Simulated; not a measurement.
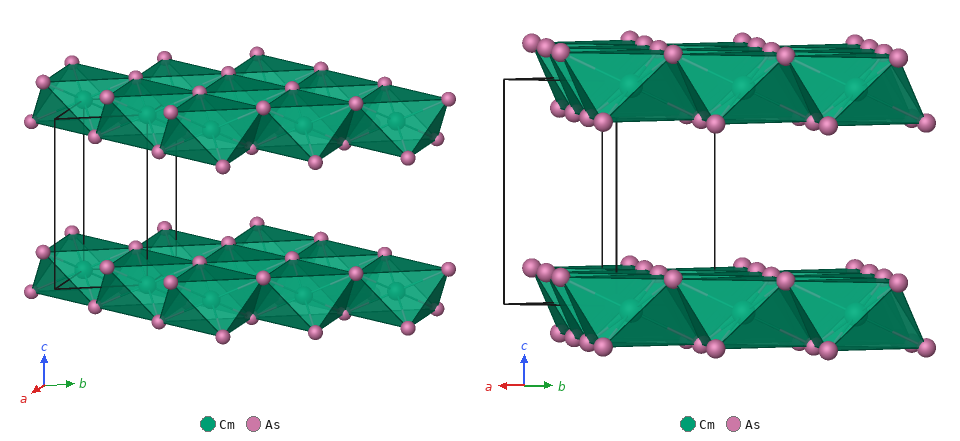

Polyhedra are drawn about Cm (bonds: As–Cm below 3.1 Å); other atoms are plain spheres. Two views of the same piece.

The compound is CmAs₂ (space group P-3m1, No. 164), taken as the geometry relaxed at fixed volume with DFT PBEsol, scalar-relativistic, plane waves, PAW; the starting structure was generated, so it need not be a known form of this composition.

What figure surrounds each Cm atom, and what does it share with the other drawn polyhedra?

Answer. Cm: CmAs6 octahedron, sharing edges with six neighbours.

What is the connectivity of the polyhedra: isolated, groups, chains, layers or framework?

Answer. They form layers of edge-sharing octahedra parallel to (001).

How far apart are the centres of linked polyhedra?

Answer. Centre to centre across a shared edge: 4.34 Å.

Cost: a run of the PBEsol fixed-volume relaxation behind this (3 atoms in its input) needed 38 s of wall time on 4 threads of Arm Neoverse N1. The host was shared, so the time is rough. The program was a development build.
